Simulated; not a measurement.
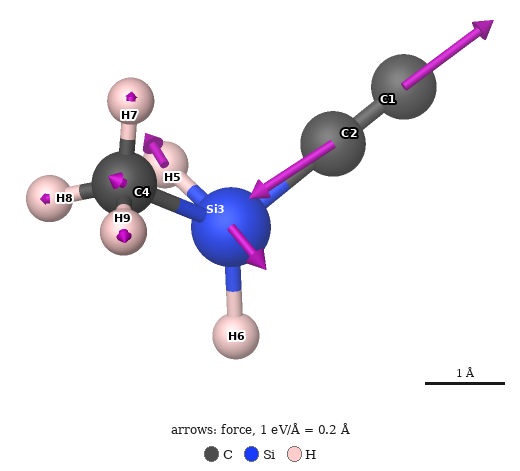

Starting geometry of C3H5Si (charge +1) with the computed forces as purple arrows. A ball-and-stick model, seen at a tilt.



Level of theory: RKS PBE-D4/def2-SVP. (force threshold 0.03 eV/Å; at most 250 steps)

What follows when this structure is relaxed?

Answer. It isn't relaxed: the largest force vector, on C1, is 7.36 eV/Å. The final displacements have little in common with the starting forces (cosine between the two patterns −0.24). The atom that moves furthest after the best rigid fit is H5 (3.27 Å). Largest moves by element: H 3.27 Å, C 1.84 Å, Si 0.44 Å. Near-neighbour distances that change, for instance: Si3–H5 1.420 → 4.095 Å, C2–Si3 1.751 → 3.005 Å, C1–Si3 2.962 → 1.771 Å, C2–H5 2.184 → 1.090 Å. New bonds form: C1–Si3 (2.96 → 1.77 Å), C2–H5 (2.18 → 1.09 Å). Bonds break: C2–Si3 (1.75 → 3.01 Å), Si3–H5 (1.42 → 4.09 Å). Among the angles between lasting bonds that change: H7–C4–H8 110.1° → 106.3°, Si3–C4–H9 108.9° → 111.9°, H8–C4–H9 106.3° → 109.2°. Among other motions, groups turn about Si3–C4 by about 50°. Over 30 accepted moves (31 points after the start) the energy falls by 155.2 kcal/mol. Largest force component: 6 eV/Å at the start, 0.016 eV/Å at the end. The line search rejected the trial step at point 15 of the run, counted from 0.

Run time: the run behind this (9 atoms in its input) took 29 s of wall time on 2 threads of Intel Xeon at 2.3 GHz. Launch command: `dft run in.yaml --threads 2 --pin off --events-out ev --progress --plain --max-ram 4352MiB`. The host was shared, so the time is rough. The program was a development build.
